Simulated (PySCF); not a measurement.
**C$_{5}$H$_{9}$N (SMILES [H]/N=C/C/C=C/C): density, localisation and related maps**

Input file:

```
{"job": {"kind": "uv", "xc": "CAM-B3LYP", "basis": "def2-SVPD", "nstates": 8, "ntriplets": 3}, "charge": 0, "multiplicity": 1}
C      2.624331    -0.087152     0.097484
C      1.218321    -0.576814     0.197894
C      0.195154    -0.071490    -0.470263
C     -1.222197    -0.549360    -0.350521
C     -2.046131     0.504079     0.321001
N     -3.008277     1.037939    -0.277927
H      2.696184     0.757745    -0.582814
H      2.986450     0.218479     1.079087
H      3.277165    -0.884012    -0.258243
H      1.066197    -1.411438     0.871599
H      0.340358     0.763606    -1.142868
H     -1.257166    -1.461178     0.250424
H     -1.646954    -0.744533    -1.336489
H     -1.715203     0.757812     1.339501
H     -3.512644     1.754308     0.240224
```

Command:

```sh
OMP_NUM_THREADS=1 python probes_run.py task.json out
```

Geometry: GFN2-xTB.

Level of theory: PySCF, CAM-B3LYP/def2-SVPD, SCF density, gas phase.

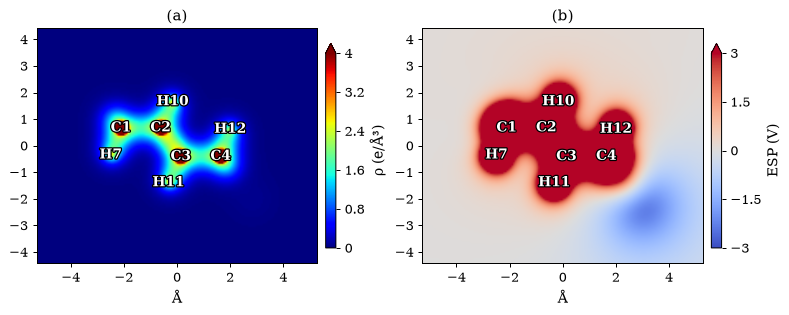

Figure 1. (a) electron density; (b) molecular electrostatic potential on the plane of atoms C1, C2 and C3.

Question: Read the bonding off the picture.

Answer: Atoms in the plane: C and H. C–C (1.32 Å): ρ is about 2.4 e/Å³ halfway. C–C (1.49 Å): the density is about 1.8 e/Å³ at the midpoint. C–H (1.08 Å): the density is about 2 e/Å³ at the midpoint. In this plane, outside the dense part of the molecule, the potential is most negative (−2.3 V) near N6, which lies off the plane.

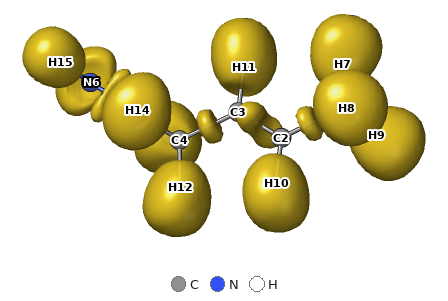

Figure 2. Isosurface of the electron localisation function at 0.85 (yellow), seen at a tilt. Only the valence region is drawn (cores and ρ < 0.01 e/Å³ removed).

Question: What do the ELF domains correspond to?

Answer: At this value the surface marks out four regions between bonded C–C atoms (shared pairs), one region between bonded C–N atoms (shared pairs), nine regions around hydrogen nuclei and one lobe on N, pointing away from the bonds (lone pairs). Along the contacts the grid gives the following. C–N (1.25 Å): the ELF peaks at about 0.90 between the atoms (a short, multiple covalent bond). C–C (1.32 Å): the ELF peaks at about 0.90 between the atoms (a multiple bond).

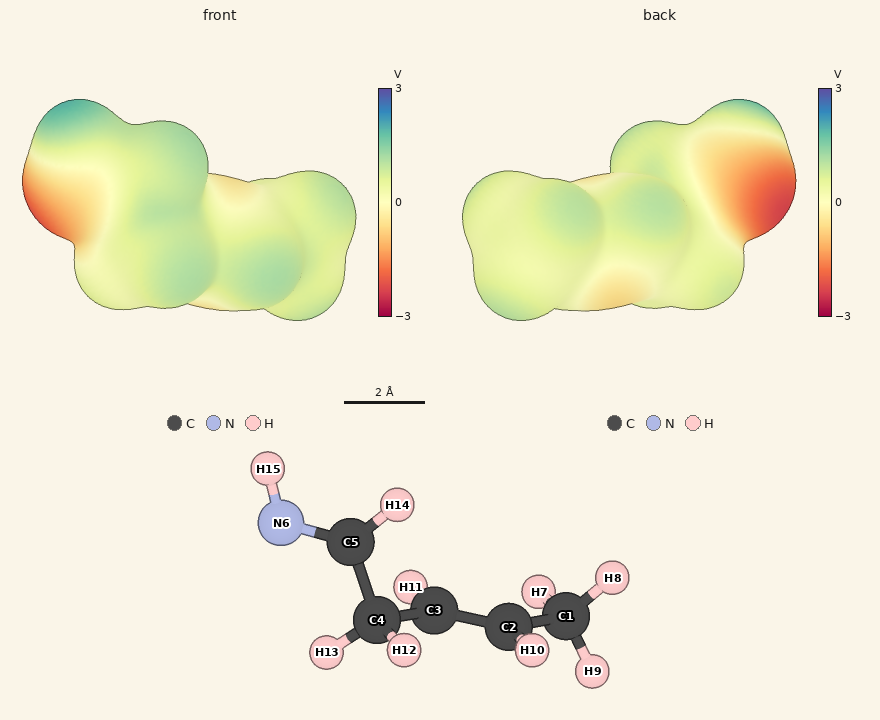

Figure 3. The electrostatic potential painted on the density surface at 0.004 e/bohr³, seen from the front and from behind; red is negative and blue positive. The bare structure is drawn below in the same view.

Question: Describe the electrostatic potential map.

Answer: The most negative region (about −2.2 V) lies over N6, the most positive (about +1.8 V) over H15. N6 is a likely acceptor of a hydrogen bond.

The TDDFT CAM-B3LYP/def2-SVPD run behind this (15 atoms in its input) took 59 s (wall time) on one thread of Arm Neoverse N1, with a peak memory of 0.85 GiB. The host was shared with other jobs.
